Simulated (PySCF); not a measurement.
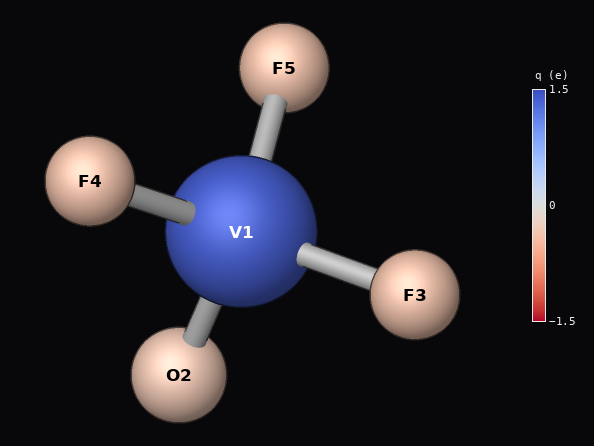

Atoms are coloured by their Mulliken charges. The species is neutral and a spin singlet. The computed structure is the end point of a PBE0/def2-SVP optimisation. Method: RKS-based PBE0, V def2-SVP, O def2-SVP, F def2-SVP; non-relativistic; density fitting (PySCF 2.14.0).

Give the Mulliken charges atom by atom.

| atom | value (e) |
| --- | --- |
| V1 | 1.36 |
| O2 | −0.30 |
| F3 | −0.35 |
| F4 | −0.35 |
| F5 | −0.35 |

Mulliken values depend strongly on the basis set and can even reverse the polarity of a bond. The search tried a few shapes and spins; others may lie lower.

Timing: the PySCF run behind this (5 atoms in its input) took 20 s on 4 threads (processor not recorded).
